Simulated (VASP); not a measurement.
**Single-point calculation, with input and output: PbSe**

System: PbSe (2 atoms in the cell).
Method: DFT, plane waves, PAW, settings varied from a PBE run (VASP 6.6.1).

The structure was built on a prototype by a generator. The geometry comes from this level: r2SCAN (a point of a series of strains).

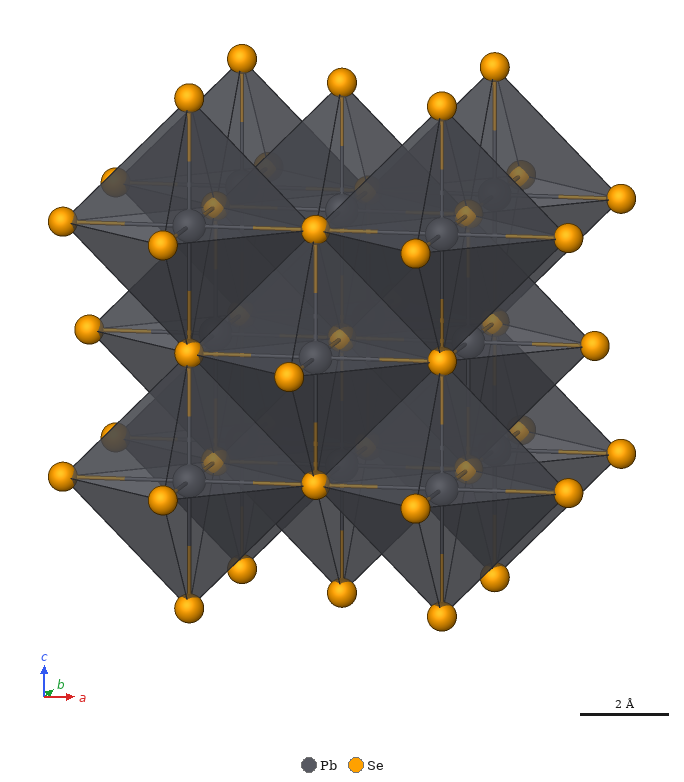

Figure 1. The structure as given in the input (polyhedral view of the cell 4 times as large as that of the calculation, set on its symmetry axes, seen slightly off an axis; polyhedra are completed across the faces of the cell). An atom can appear more than once, as a periodic image.

## INCAR
```
ENCUT = 520.000000
SIGMA = 0.020000
EDIFF = 1.00e-07
GGA = PE
PREC = Accurate
IBRION = -1
ISIF = 2
ISMEAR = -1
NBANDS = 17
NSW = 0
LASPH = .TRUE.
LCHARG = .FALSE.
LWAVE = .FALSE.
LREAL = .FALSE.
AMIX = 0.2
BMIX = 0.0001
NELM = 62
```

## KPOINTS
```
KPOINTS created by Atomic Simulation Environment
0
Gamma
8 8 8
0 0 0
```

## POSCAR
```
Pb Se
 1.0000000000000000
     0.0000000000000000    2.9589767269000000    2.9589767269000000
     2.9589767269000000    0.0000000000000000    2.9589767269000000
     2.9589767269000000    2.9589767269000000    0.0000000000000000
 Pb  Se
   1   1
Cartesian
  0.0000000000000000  0.0000000000000000  0.0000000000000000
  2.9589767269000000  2.9589767269000000  2.9589767269000000
```

Hardware: 1 CPU thread, shared host.

Launch command:
```bash
mpirun -np 1 vasp_std
```

## OSZICAR
```
N       E                     dE             d eps       ncg     rms          rms(c)
DAV:   1     0.159332473681E+03    0.15933E+03   -0.95107E+03   987   0.122E+03
DAV:   2     0.294927115707E+01   -0.15638E+03   -0.15098E+03  1065   0.325E+02
DAV:   3    -0.794409295032E+01   -0.10893E+02   -0.10813E+02  1240   0.884E+01
DAV:   4    -0.820363260881E+01   -0.25954E+00   -0.25938E+00  1241   0.147E+01
DAV:   5    -0.821138692628E+01   -0.77543E-02   -0.77539E-02  1351   0.249E+00    0.308E+00
DAV:   6    -0.803519892814E+01    0.17619E+00   -0.21087E-01  1562   0.367E+00    0.239E+00
DAV:   7    -0.797875947783E+01    0.56439E-01   -0.31315E-01  1465   0.370E+00    0.147E+00
DAV:   8    -0.798349771528E+01   -0.47382E-02   -0.40848E-02  1325   0.241E+00    0.179E-01
DAV:   9    -0.798148342301E+01    0.20143E-02   -0.73481E-03  1507   0.861E-01    0.654E-02
DAV:  10    -0.798157171011E+01   -0.88287E-04   -0.12952E-03  1193   0.393E-01    0.597E-02
DAV:  11    -0.798152920715E+01    0.42503E-04   -0.14308E-04  1407   0.874E-02    0.260E-02
DAV:  12    -0.798151746341E+01    0.11744E-04   -0.68748E-05  1448   0.823E-02    0.779E-03
DAV:  13    -0.798151697932E+01    0.48409E-06   -0.94147E-06  1434   0.270E-02    0.488E-03
DAV:  14    -0.798151684084E+01    0.13848E-06   -0.28862E-07  1031   0.380E-03    0.378E-03
DAV:  15    -0.798151684191E+01   -0.10662E-08   -0.47879E-07  1186   0.688E-03
   1 F= -.79815168E+01 E0= -.79814291E+01  d E =-.175538E-03
```

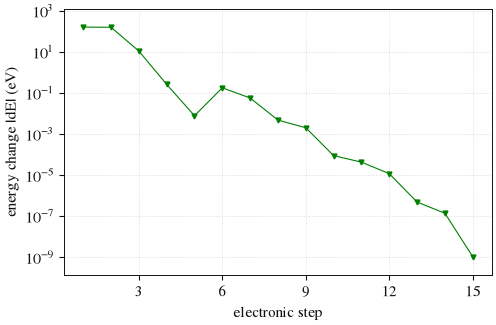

Figure 2. Convergence of the self-consistent field: energy change |dE| against the electronic step. It takes 15 electronic steps. The density is held fixed in the first few steps, and dE rises again when its update begins.

## Parts of OUTCAR
```
k-points           NKPTS =     29   k-points in BZ     NKDIM =     29   number of bands    NBANDS=     17

   NELECT =      20.0000    total number of electrons

   dimension x,y,z NGX =    32 NGY =   32 NGZ =   32
   dimension x,y,z NGXF=    64 NGYF=   64 NGZF=   64

  energy-cutoff  :      520.00
  volume of cell :       51.81
      direct lattice vectors                 reciprocal lattice vectors
     0.000000000  2.958976727  2.958976727    -0.168977334  0.168977334  0.168977334
     2.958976727  0.000000000  2.958976727     0.168977334 -0.168977334  0.168977334
     2.958976727  2.958976727  0.000000000     0.168977334  0.168977334 -0.168977334

 k-points in reciprocal lattice and weights: KPOINTS created by Atomic Simulation Env
   0.00000000  0.00000000  0.00000000       0.002
   0.12500000  0.00000000  0.00000000       0.016
   0.25000000  0.00000000  0.00000000       0.016
   0.37500000  0.00000000  0.00000000       0.016
   0.50000000  0.00000000  0.00000000       0.008
   0.12500000  0.12500000  0.00000000       0.012
   0.25000000  0.12500000  0.00000000       0.047
   0.37500000  0.12500000  0.00000000       0.047
   0.50000000  0.12500000  0.00000000       0.047
  -0.37500000  0.12500000  0.00000000       0.047
  -0.25000000  0.12500000  0.00000000       0.047
  -0.12500000  0.12500000  0.00000000       0.023
   0.25000000  0.25000000  0.00000000       0.012
   0.37500000  0.25000000  0.00000000       0.047
   0.50000000  0.25000000  0.00000000       0.047
  -0.37500000  0.25000000  0.00000000       0.047
  -0.25000000  0.25000000  0.00000000       0.023
   0.37500000  0.37500000  0.00000000       0.012
   0.50000000  0.37500000  0.00000000       0.047
  -0.37500000  0.37500000  0.00000000       0.023
   0.50000000  0.50000000  0.00000000       0.006
   0.37500000  0.25000000  0.12500000       0.047
   0.50000000  0.25000000  0.12500000       0.094
  -0.37500000  0.25000000  0.12500000       0.047
   0.50000000  0.37500000  0.12500000       0.047
  -0.37500000  0.37500000  0.12500000       0.094
  -0.25000000  0.37500000  0.12500000       0.047
  -0.37500000  0.50000000  0.12500000       0.023
  -0.25000000  0.50000000  0.25000000       0.012

 E-fermi :   6.4604

 k-point     1 :       0.0000    0.0000    0.0000
  band No.  band energies     occupation
      1     -10.6537      2.00000
      2     -10.6537      2.00000
      3     -10.6516      2.00000
      4     -10.6516      2.00000
      5     -10.6516      2.00000
      6      -8.1313      2.00000
      7       0.2651      2.00000
      8       4.0225      2.00000
      9       4.0225      2.00000
     10       4.0225      2.00000
     11      11.3253      0.00000
     12      11.3253      0.00000
     13      11.3253      0.00000
     14      12.6682      0.00000
     15      12.6682      0.00000
     16      12.6682      0.00000
     17      14.2079      0.00000

 k-point     2 :       0.1250    0.0000    0.0000
  band No.  band energies     occupation
      1     -10.6592      2.00000
      2     -10.6592      2.00000
      3     -10.6511      2.00000
      4     -10.6447      2.00000
      5     -10.6447      2.00000
      6      -7.9904      2.00000
      7      -0.3069      2.00000
      8       4.0723      2.00000
      9       4.0723      2.00000
     10       4.4492      2.00000
     11      10.0981      0.00000
     12      10.5021      0.00000
     13      10.5021      0.00000
     14      12.5163      0.00000
     15      13.0528      0.00000
     16      13.0528      0.00000
     17      15.5897      0.00000

 k-point     3 :       0.2500    0.0000    0.0000
  band No.  band energies     occupation
      1     -10.6731      2.00000
      2     -10.6731      2.00000
      3     -10.6503      2.00000
      4     -10.6274      2.00000
      5     -10.6274      2.00000
      6      -7.5979      2.00000
      7      -1.4668      2.00000
      8       4.2171      2.00000
      9       4.2171      2.00000
     10       5.1966      2.00000
     11       8.5034      0.00000
     12       9.2168      0.00000
     13       9.2168      0.00000
     14      12.7528      0.00000
     15      13.9665      0.00000
     16      13.9665      0.00000
     17      17.9229      0.00000

 k-point     4 :       0.3750    0.0000    0.0000
  band No.  band energies     occupation
      1     -10.6869      2.00000
      2     -10.6869      2.00000
      3     -10.6502      2.00000
      4     -10.6101      2.00000
      5     -10.6101      2.00000
      6      -7.0848      2.00000
      7      -2.5645      2.00000
      8       4.4129      2.00000
      9       4.4129      2.00000
     10       5.8371      2.00000
     11       7.2952      0.00000
     12       8.2266      0.00000
     13       8.2266      0.00000
     14      13.8358      0.00000
     15      15.3213      0.00000
     16      15.3213      0.00000
     17      18.3203      0.00000

 k-point     5 :       0.5000    0.0000    0.0000
  band No.  band energies     occupation
      1     -10.6927      2.00000
      2     -10.6927      2.00000
      3     -10.6503      2.00000
      4     -10.6028      2.00000
      5     -10.6028      2.00000
      6      -6.8060      2.00000
      7      -3.0546      2.00000
      8       4.5179      2.00000
      9       4.5179      2.00000
     10       6.4118      1.83828
     11       6.5090      0.16172
     12       7.8436      0.00000
     13       7.8436      0.00000
     14      15.0557      0.00000
     15      16.4589      0.00000
     16      16.4589      0.00000
     17      16.8034      0.00000

 [... the levels of 23 k-points are left out ...]

 k-point    29 :      -0.2500    0.5000    0.2500
  band No.  band energies     occupation
      1     -10.8131      2.00000
      2     -10.6566      2.00000
      3     -10.6342      2.00000
      4     -10.6342      2.00000
      5     -10.5849      2.00000
      6      -6.2239      2.00000
      7      -2.0536      2.00000
      8       1.3552      2.00000
      9       1.3552      2.00000
     10       5.4102      2.00000
     11       8.1917      0.00000
     12      11.3374      0.00000
     13      11.3374      0.00000
     14      14.3649      0.00000
     15      14.3649      0.00000
     16      18.6155      0.00000
     17      19.0945      0.00000

  Total        3.0428631      3.0428631      3.0428631     -0.0000000     -0.0000000      0.0000000
  in kB       94.0888931     94.0888931     94.0888931     -0.0000000     -0.0000000      0.0000000
  external PRESSURE =      94.0888931 kB  Pullay stress =       0.0000000 kB

 POSITION                                       TOTAL-FORCE (eV/Angst)
 -----------------------------------------------------------------------------------
      0.00000      0.00000      0.00000        -0.000000     -0.000000     -0.000000
      2.95898      2.95898      2.95898         0.000000      0.000000      0.000000
 -----------------------------------------------------------------------------------
    total drift:                                0.000000     -0.000000     -0.000000

  FREE ENERGIE OF THE ION-ELECTRON SYSTEM (eV)
  ---------------------------------------------------
  free  energy   TOTEN  =        -7.9815168419 eV

  energy  without entropy=       -7.9813413043  energy(sigma->0) =       -7.98142907
```

## Key numbers

```tsv
quantity	value
outcome	converged
space group (tolerance 0.01 Å)	Fm-3m (225)
electrons treated	20
free energy	−7.9815 eV
Fermi energy	6.460 eV
band gap	0.10 eV
pressure	9.41 GPa
largest force (length of the vector)	under 0.001 eV/Å
wall time	21 s
peak memory	0.18 GiB
```

Settings chosen away from the usual ones: AMIX = 0.2; BMIX = 0.0001; NELM = 62. Spin–orbit coupling is left out, which matters for Pb. The cell is under a pressure of 9.4 GPa at this level, so it is not at its equilibrium volume.

Hardware used: one MPI rank of Intel Xeon Platinum 8488C. The machine was shared with other jobs.
